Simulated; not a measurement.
Run report: C₃H₉FO₃SW, single-point calculation

System: C₃H₉FO₃SW.
Method: RKS PBE0, rpa/def2-mTZVPP.

The geometry comes from this level: PBE0-D4/def2-TZVP.

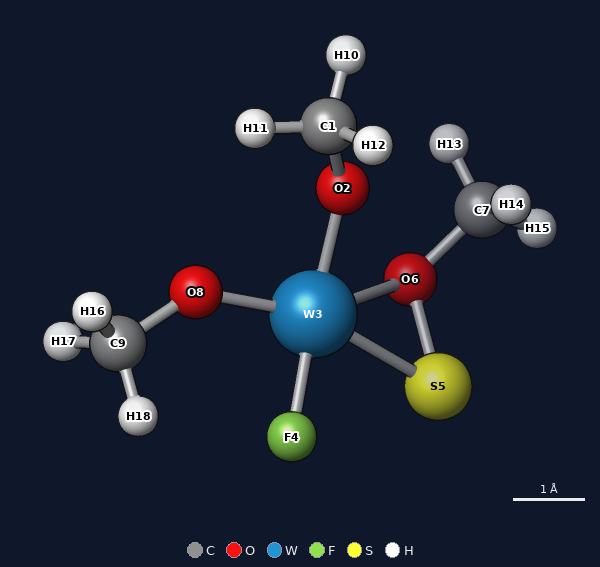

Figure 1. The input geometry (ball-and-stick view, seen at a tilt; atoms are numbered from 1 in the order of the input). Sticks mark near contacts.

## Input file
```yaml
crystal:
  periodic: [true, true, true]
  atoms:
    - {symbol: C, position_ang: [1.612126, -1.257860, -0.646672]}
    - {symbol: O, position_ang: [0.876859, -0.079418, -0.473278]}
    - {symbol: W, position_ang: [-0.835567, 0.264134, 0.171702]}
    - {symbol: F, position_ang: [-2.638115, -0.224160, 0.460212]}
    - {symbol: S, position_ang: [-1.808470, 1.947384, -1.144039]}
    - {symbol: O, position_ang: [-0.185045, 2.271794, -0.735137]}
    - {symbol: C, position_ang: [0.727898, 2.374908, -1.831712]}
    - {symbol: O, position_ang: [-0.532473, -0.939857, 1.550750]}
    - {symbol: C, position_ang: [-1.254020, -1.588683, 2.558861]}
    - {symbol: H, position_ang: [2.644007, -0.999883, -0.898392]}
    - {symbol: H, position_ang: [1.597988, -1.845519, 0.276854]}
    - {symbol: H, position_ang: [1.183005, -1.856846, -1.454903]}
    - {symbol: H, position_ang: [1.724720, 2.402502, -1.394229]}
    - {symbol: H, position_ang: [0.636939, 1.520112, -2.502618]}
    - {symbol: H, position_ang: [0.518220, 3.303460, -2.364425]}
    - {symbol: H, position_ang: [-0.910207, -2.623871, 2.630682]}
    - {symbol: H, position_ang: [-1.072155, -1.086816, 3.513313]}
    - {symbol: H, position_ang: [-2.323413, -1.570181, 2.334833]}
basis:
  gaussian: {orbitals: def2-mTZVPP}
hamiltonian: {xc: {name: PBE0}}
correlation: {method: rpa}
scf: {lower_state_search: off}
```

Run on 4 CPU threads, shared host.

Launched with:
```bash
dft run in.yaml --threads 4 --pin off --events-out ev --progress --plain --max-ram 46080MiB --backend cpu
```

## What the program printed
```
Error: YAML parse error: error: line 2 column 3: crystal: missing field `lattice` (a structure is typed as `lattice` and `atoms`, a molecule's as `atoms` in Å alone, or read from a run's directory, `checkpoint`)
 --> <input>:2:3
  |
1 | crystal:
2 |   periodic: [true, true, true]
  |   ^ crystal: missing field `lattice` (a structure is typed as `lattice` and `atoms`, a molecule's as `atoms` in Å alone, or read from a run's directory, `checkpoint`)
3 |   atoms:
4 |     - {symbol: C, position_ang: [1.612126, -1.257860, -0.646672]}
  |
```

## Outcome

| quantity | value |
| --- | --- |
| outcome | refused by the program |

## What went wrong

A setting was made wrong on purpose: periodic. The program refused the input: “YAML parse error: error: line 2 column 3: crystal: missing field `lattice` (a structure is typed as `lattice` and `atoms`, a molecule's as `atoms` in Å alone, or read from a run's directory, `checkpoint`) --> <input>:2:3 | 1 | crystal: 2 | periodic: [true, true, true] | ^ crystal: missing field `lattice` (a structure …”

Timing: the run behind this (18 atoms in its input) lasted 0.05 s of wall time on 4 threads of AMD EPYC 7R13. The machine was shared, and the program was a development build.
